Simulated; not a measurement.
Molecular dynamics of Si5H12 (part 1 of 2)

Si5H12, computed with RKS PBE-D4/STO-3G.

One setting was made poor on purpose. It belongs to a series of runs on one base structure; here: dynamics from the last frame of an earlier run. Figures and captions count atoms from 1; the log counts them from 0 in places.

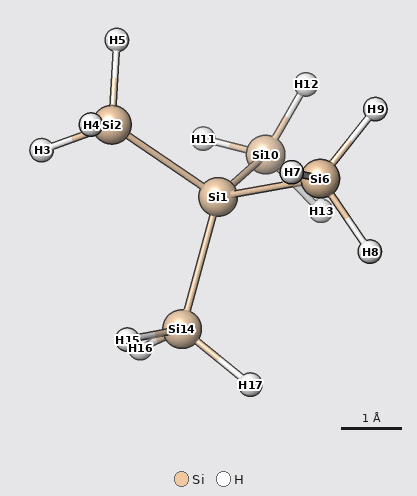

*The structure as given in the input (ball-and-stick view, seen at a tilt; atoms are numbered from 1 in the order of the input).*

Bond lengths as drawn: H–Si 1.40 to 1.52 Å and Si–Si 2.27 to 2.31 Å.

Input file
```yaml
crystal:
  periodic: [false, false, false]
  atoms:
    - { symbol: Si, position_ang: [-0.018326, -0.008289, 0.016035] }
    - { symbol: Si, position_ang: [-0.030246, -0.089743, 2.281213] }
    - { symbol: H, position_ang: [-1.311349, -0.50115, 2.759598] }
    - { symbol: H, position_ang: [0.947772, -0.971054, 2.967851] }
    - { symbol: H, position_ang: [0.151867, 1.224046, 2.920732] }
    - { symbol: Si, position_ang: [2.151525, 0.087069, -0.715034] }
    - { symbol: H, position_ang: [3.080017, -0.75241, 0.126106] }
    - { symbol: H, position_ang: [2.222894, -0.554286, -2.051511] }
    - { symbol: H, position_ang: [2.768642, 1.465661, -0.844512] }
    - { symbol: Si, position_ang: [-1.029598, 1.899477, -0.783538] }
    - { symbol: H, position_ang: [-2.317073, 2.254932, -0.113241] }
    - { symbol: H, position_ang: [-0.074624, 2.892307, -0.550271] }
    - { symbol: H, position_ang: [-1.29139, 1.814549, -2.202556] }
    - { symbol: Si, position_ang: [-1.082143, -1.885746, -0.804747] }
    - { symbol: H, position_ang: [-0.723643, -2.938272, 0.12452] }
    - { symbol: H, position_ang: [-2.523835, -1.752911, -0.791789] }
    - { symbol: H, position_ang: [-0.639527, -2.264725, -2.175189] }
basis:
  gaussian: { orbitals: STO-3G }
hamiltonian:
  xc: pbe
  dispersion: d4
md:
  timestep: 2.5
  n_steps: 40
  ensemble: nvt_langevin
  temperature: 300.0
  initial_velocities: maxwell_boltzmann
  seed: 988902
  friction: 0.01
```

Launched with:
```bash
dft run input.yaml --threads 1 --pin off --max-ram 2048MiB --backend cpu --events-out ev --progress --plain --runs-dir out
```

What the program printed
```
Engine: dft, x86_64-unknown-linux-gnu
Functional definition: PBE
  parameter kappa = 0.804
  parameter beta = 0.06672455060314922
  exchange = pbe_x(kappa = kappa, mu = beta*pi^2/3)
  correlation = pbe_c(beta = beta)
731 factors; integrals over basis functions are off by at most 1.4e-5 eV
mean field evaluation 1: about -39102.4615 eV, gradient 2.9e1 eV
mean field evaluation 2: about -39102.3064 eV, gradient 2.9e1 eV
mean field evaluation 4: about -39105.4310 eV, gradient 1.1e0 eV
mean field evaluation 8: about -39105.3460 eV, gradient 7.1e-3 eV
mean field -39105.34603737 eV, -1437.0949603180 hartree, gradient 1.1e-5 eV, S^2 0.000000; 0 other end points of the search recorded, 0 dependent functions left out
the calculation of the forces begins
reference -39105.34606696 eV, -1437.0949614051 hartree; 41, 41 occupied and 16, 16 virtual orbitals, 731 factors
md step     0: t =     0.00 fs  T =   282.4 K  F+E_penalty+E_count = -39105.88158476 eV  E_kin = 0.620448 eV  (20 SCF iters)
these checks for a lower state are left out or cut short: starts, cluster_reference, orbital_swaps, neighbouring_geometries, increment
731 factors; integrals over basis functions are off by at most 1.4e-5 eV
mean field evaluation 16: about -39105.2768 eV, gradient 6.6e-2 eV
mean field -39105.27678842 eV, -1437.0924154660 hartree, gradient 2.8e-5 eV, S^2 0.000000; 0 other end points of the search recorded, 0 dependent functions left out
[... from here on the field's lines of each further geometry are left out, up to the last ...]
md step     1: t =     2.50 fs  T =   241.5 K  F+E_penalty+E_count = -39105.81209762 eV  E_kin = 0.530708 eV  (20 SCF iters, 5 dispersion substeps)
md step     2: t =     5.00 fs  T =   227.9 K  F+E_penalty+E_count = -39105.79785108 eV  E_kin = 0.500828 eV  (20 SCF iters, 5 dispersion substeps)
md step     3: t =     7.50 fs  T =   184.9 K  F+E_penalty+E_count = -39105.60525993 eV  E_kin = 0.406362 eV  (20 SCF iters, 5 dispersion substeps)
md step     4: t =    10.00 fs  T =   205.8 K  F+E_penalty+E_count = -39105.71179178 eV  E_kin = 0.452208 eV  (20 SCF iters, 5 dispersion substeps)
md step     5: t =    12.50 fs  T =   222.3 K  F+E_penalty+E_count = -39105.68192760 eV  E_kin = 0.488382 eV  (20 SCF iters, 5 dispersion substeps)
md step     6: t =    15.00 fs  T =   250.9 K  F+E_penalty+E_count = -39105.71279720 eV  E_kin = 0.551370 eV  (19 SCF iters, 5 dispersion substeps)
md step     7: t =    17.50 fs  T =   232.3 K  F+E_penalty+E_count = -39105.71244433 eV  E_kin = 0.510474 eV  (20 SCF iters, 5 dispersion substeps)
md step     8: t =    20.00 fs  T =   242.5 K  F+E_penalty+E_count = -39105.68586299 eV  E_kin = 0.532773 eV  (20 SCF iters, 5 dispersion substeps)
md step     9: t =    22.50 fs  T =   265.1 K  F+E_penalty+E_count = -39105.68507075 eV  E_kin = 0.582496 eV  (19 SCF iters, 5 dispersion substeps)
md step    10: t =    25.00 fs  T =   290.7 K  F+E_penalty+E_count = -39105.74185401 eV  E_kin = 0.638704 eV  (19 SCF iters, 5 dispersion substeps)
md step    11: t =    27.50 fs  T =   308.8 K  F+E_penalty+E_count = -39105.74941195 eV  E_kin = 0.678642 eV  (21 SCF iters, 5 dispersion substeps)
md step    12: t =    30.00 fs  T =   289.4 K  F+E_penalty+E_count = -39105.72057501 eV  E_kin = 0.635972 eV  (19 SCF iters, 5 dispersion substeps)
md step    13: t =    32.50 fs  T =   272.7 K  F+E_penalty+E_count = -39105.70142161 eV  E_kin = 0.599165 eV  (20 SCF iters, 5 dispersion substeps)
md step    14: t =    35.00 fs  T =   251.8 K  F+E_penalty+E_count = -39105.62960933 eV  E_kin = 0.553326 eV  (19 SCF iters, 5 dispersion substeps)
md step    15: t =    37.50 fs  T =   310.6 K  F+E_penalty+E_count = -39105.77403175 eV  E_kin = 0.682458 eV  (20 SCF iters, 5 dispersion substeps)
md step    16: t =    40.00 fs  T =   302.3 K  F+E_penalty+E_count = -39105.67719885 eV  E_kin = 0.664379 eV  (19 SCF iters, 5 dispersion substeps)
md step    17: t =    42.50 fs  T =   303.8 K  F+E_penalty+E_count = -39105.78903519 eV  E_kin = 0.667527 eV  (20 SCF iters, 5 dispersion substeps)
md step    18: t =    45.00 fs  T =   262.2 K  F+E_penalty+E_count = -39105.72992652 eV  E_kin = 0.576084 eV  (20 SCF iters, 5 dispersion substeps)
md step    19: t =    47.50 fs  T =   281.5 K  F+E_penalty+E_count = -39105.67816190 eV  E_kin = 0.618585 eV  (20 SCF iters, 5 dispersion substeps)
md step    20: t =    50.00 fs  T =   306.8 K  F+E_penalty+E_count = -39105.70393652 eV  E_kin = 0.674268 eV  (20 SCF iters, 5 dispersion substeps)
md step    21: t =    52.50 fs  T =   296.8 K  F+E_penalty+E_count = -39105.65971486 eV  E_kin = 0.652302 eV  (19 SCF iters, 5 dispersion substeps)
md step    22: t =    55.00 fs  T =   304.3 K  F+E_penalty+E_count = -39105.69688675 eV  E_kin = 0.668686 eV  (20 SCF iters, 5 dispersion substeps)
md step    23: t =    57.50 fs  T =   295.5 K  F+E_penalty+E_count = -39105.64683635 eV  E_kin = 0.649393 eV  (20 SCF iters, 5 dispersion substeps)
md step    24: t =    60.00 fs  T =   288.1 K  F+E_penalty+E_count = -39105.68288188 eV  E_kin = 0.633156 eV  (20 SCF iters, 5 dispersion substeps)
md step    25: t =    62.50 fs  T =   249.4 K  F+E_penalty+E_count = -39105.59463501 eV  E_kin = 0.548142 eV  (20 SCF iters, 5 dispersion substeps)
md step    26: t =    65.00 fs  T =   254.2 K  F+E_penalty+E_count = -39105.62059222 eV  E_kin = 0.558592 eV  (20 SCF iters, 5 dispersion substeps)
md step    27: t =    67.50 fs  T =   263.9 K  F+E_penalty+E_count = -39105.71027389 eV  E_kin = 0.579853 eV  (20 SCF iters, 5 dispersion substeps)
md step    28: t =    70.00 fs  T =   287.3 K  F+E_penalty+E_count = -39105.71657077 eV  E_kin = 0.631318 eV  (19 SCF iters, 5 dispersion substeps)
md step    29: t =    72.50 fs  T =   330.0 K  F+E_penalty+E_count = -39105.82869235 eV  E_kin = 0.725145 eV  (19 SCF iters, 5 dispersion substeps)
md step    30: t =    75.00 fs  T =   284.2 K  F+E_penalty+E_count = -39105.72599708 eV  E_kin = 0.624542 eV  (20 SCF iters, 5 dispersion substeps)
md step    31: t =    77.50 fs  T =   252.5 K  F+E_penalty+E_count = -39105.68173845 eV  E_kin = 0.554742 eV  (19 SCF iters, 5 dispersion substeps)
md step    32: t =    80.00 fs  T =   306.4 K  F+E_penalty+E_count = -39105.74068308 eV  E_kin = 0.673257 eV  (20 SCF iters, 5 dispersion substeps)
md step    33: t =    82.50 fs  T =   260.7 K  F+E_penalty+E_count = -39105.67430541 eV  E_kin = 0.572873 eV  (19 SCF iters, 5 dispersion substeps)
md step    34: t =    85.00 fs  T =   353.3 K  F+E_penalty+E_count = -39105.84366437 eV  E_kin = 0.776290 eV  (20 SCF iters, 5 dispersion substeps)
md step    35: t =    87.50 fs  T =   295.9 K  F+E_penalty+E_count = -39105.69865584 eV  E_kin = 0.650166 eV  (19 SCF iters, 5 dispersion substeps)
md step    36: t =    90.00 fs  T =   303.6 K  F+E_penalty+E_count = -39105.71023405 eV  E_kin = 0.667031 eV  (20 SCF iters, 5 dispersion substeps)
md step    37: t =    92.50 fs  T =   243.5 K  F+E_penalty+E_count = -39105.57229792 eV  E_kin = 0.534995 eV  (20 SCF iters, 5 dispersion substeps)
md step    38: t =    95.00 fs  T =   259.7 K  F+E_penalty+E_count = -39105.53736941 eV  E_kin = 0.570617 eV  (21 SCF iters, 5 dispersion substeps)
md step    39: t =    97.50 fs  T =   327.9 K  F+E_penalty+E_count = -39105.68133689 eV  E_kin = 0.720514 eV  (20 SCF iters, 5 dispersion substeps)
the calculation of the forces begins
reference -39105.12717028 eV, -1437.0869171005 hartree; 41, 41 occupied and 16, 16 virtual orbitals, 734 factors
734 factors; integrals over basis functions are off by at most 2.0e-5 eV
mean field -39105.12714087 eV, -1437.0869160196 hartree, gradient 3.1e-5 eV, S^2 0.000000; 1 other end points of the search recorded, 0 dependent functions left out
the calculation of the forces begins
reference -39105.12717028 eV, -1437.0869171005 hartree; 41, 41 occupied and 16, 16 virtual orbitals, 734 factors
md step    40: t =   100.00 fs  T =   325.4 K  F+E_penalty+E_count = -39105.66558311 eV  E_kin = 0.715039 eV  (21 SCF iters, 5 dispersion substeps)
```

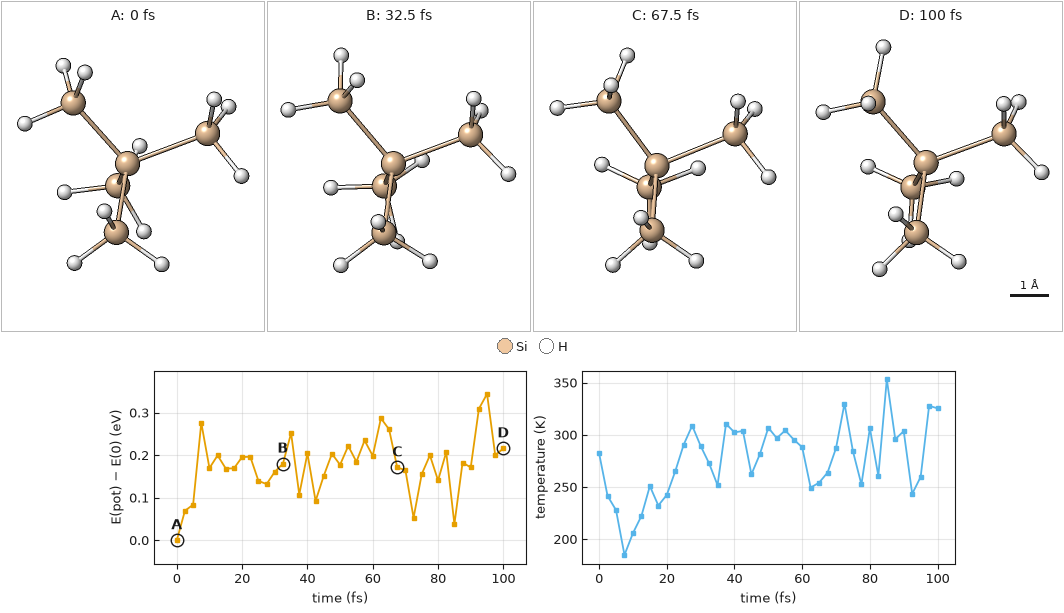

*Frames of the molecular dynamics (ball-and-stick, seen at a tilt) above the curves, on which the letters mark them.*

The trajectory kept here has 41 frames over 100 fs. The temperature starts at 282 K, ranges from 185 to 353 K and averages 290 K over the second half. The potential energy ends 0.216 eV above its first value. After an unweighted best fit of the last frame on the first, the root-mean-square displacement is 0.58 Å, and H5 has moved furthest (1.05 Å).

```
Total energy: -39105.66561252 eV, -1437.1067044879 hartree
Atom 0 at    -0.056216    -0.046119    -0.011244 Å, force    -0.630441    -0.432675    -0.902417 eV/Å
Atom 1 at     0.118704    -0.356771     2.220376 Å, force    -0.238685    -0.224231     1.201121 eV/Å
Atom 2 at    -1.214408    -0.039292     2.821399 Å, force     0.825557    -0.317642    -0.192519 eV/Å
Atom 3 at     0.460891    -1.766826     2.483111 Å, force    -0.401500     0.285050    -0.134666 eV/Å
Atom 4 at     1.150629     0.325615     3.065153 Å, force    -0.616371     0.046955    -0.911564 eV/Å
Atom 5 at     2.032553     0.178979    -0.805319 Å, force    -0.361647    -1.075296     0.096968 eV/Å
Atom 6 at     2.896833    -0.710405    -0.044921 Å, force     0.118497    -0.047927    -0.130917 eV/Å
Atom 7 at     2.167250    -0.112461    -2.214411 Å, force     0.006949    -0.129119    -0.232829 eV/Å
Atom 8 at     2.508702     1.484454    -0.606832 Å, force     0.505647     1.325215     0.203742 eV/Å
Atom 9 at    -1.399073     1.739043    -0.565585 Å, force     1.676643    -1.398134    -0.976170 eV/Å
Atom 10 at    -2.080563     2.179161     0.574312 Å, force    -0.746431     0.828074     1.110645 eV/Å
Atom 11 at    -0.676794     2.760613    -1.305456 Å, force     0.066864     0.285575     0.371873 eV/Å
Atom 12 at    -2.326375     1.241239    -1.526593 Å, force    -0.754818    -0.203800    -0.366583 eV/Å
Atom 13 at    -0.938236    -2.008388    -0.988648 Å, force    -0.406866     1.044355     2.891286 eV/Å
Atom 14 at    -0.641265    -3.115241    -0.078390 Å, force     0.276835    -0.011263    -0.349018 eV/Å
Atom 15 at    -2.377244    -2.084494    -1.092262 Å, force    -0.358191     0.403597     0.126430 eV/Å
Atom 16 at    -0.534026    -2.270030    -2.285551 Å, force     1.037960    -0.378734    -1.805381 eV/Å
Dipole moment:     0.002377     0.152274    -0.041911 e Å
```

Trajectory as extended XYZ (Å, eV, eV/Å), 12 of the 41 frames kept, from step=0 to step=40
```
17
Properties=species:S:1:pos:R:3:forces:R:3 step=0 time_fs=0.0 energy=-39105.88159 temperature=282.4
Si   -0.0183   -0.0083    0.0160   -0.1655   0.0913  -0.6372
Si   -0.0302   -0.0897    2.2812    0.6652   0.4158   0.6952
H    -1.3113   -0.5012    2.7596   -0.7003  -0.3375   0.1298
H     0.9478   -0.9711    2.9679   -0.3136   0.2663  -0.6462
H     0.1519    1.2240    2.9207    0.0798  -0.2153  -0.3876
Si    2.1515    0.0871   -0.7150    0.9292  -0.3110  -0.1904
H     3.0800   -0.7524    0.1261   -0.7329   0.7309  -0.4675
H     2.2229   -0.5543   -2.0515   -0.0254   0.4113   0.4680
H     2.7686    1.4657   -0.8445   -0.6686  -1.1115   0.1995
Si   -1.0296    1.8995   -0.7835   -1.2435  -1.5704   0.8311
H    -2.3171    2.2549   -0.1132    0.8086  -0.2020  -0.3352
H    -0.0746    2.8923   -0.5503    0.8516   1.4461   0.1457
H    -1.2914    1.8145   -2.2026    0.0142  -0.0194  -0.2509
Si   -1.0821   -1.8857   -0.8047    1.0051   0.5095  -0.1540
H    -0.7236   -2.9383    0.1245   -0.0766  -0.3583  -0.0813
H    -2.5238   -1.7529   -0.7918   -0.1832   0.0530  -0.0365
H    -0.6395   -2.2647   -2.1752   -0.2440   0.2011   0.7176
17
Properties=species:S:1:pos:R:3:forces:R:3 step=4 time_fs=10.0 energy=-39105.71179 temperature=205.8
Si   -0.0482   -0.0128    0.0337    1.0550  -0.2454  -0.3645
Si    0.0041   -0.1027    2.3400    0.9321   0.7990  -2.0052
H    -1.3262   -0.4809    2.6510   -0.7447  -0.3397   0.9138
H     1.0758   -0.9724    2.8218   -0.3851  -0.0801   0.0884
H     0.3164    1.2634    2.7401   -0.1967  -0.1243   0.3838
Si    2.1632    0.1125   -0.7276    0.2380  -0.4967   0.2351
H     3.1526   -0.6985    0.0325   -0.6982   0.3215  -0.0661
H     2.2354   -0.4997   -2.0529   -0.0682   0.2347  -0.0367
H     2.8263    1.4357   -0.8202   -0.6159  -0.3631   0.0380
Si   -1.0715    1.8799   -0.7928    0.7331  -0.7008  -0.5865
H    -2.2265    2.2072    0.0147   -0.2303   0.2350  -0.0204
H    -0.0451    2.9177   -0.6735   -0.3773   0.0996   0.0119
H    -1.4396    1.8072   -2.2506    0.1631  -0.0570   1.1166
Si   -1.0589   -1.9011   -0.8284   -1.2336   0.5168  -0.0426
H    -0.8921   -3.1398   -0.0278    0.1674   0.5118  -0.4473
H    -2.5423   -1.6183   -0.8038    1.0941  -0.2691   0.0599
H    -0.7894   -2.1301   -2.2708    0.1671  -0.0421   0.7218
```

The PBE-D4/STO-3G dynamics run behind this (17 atoms in its input) needed 94 s of wall time on one thread of Intel Xeon 6975P-C (Granite Rapids), with a peak memory of 0.14 GiB. The host was shared with other jobs. The program was a development build.
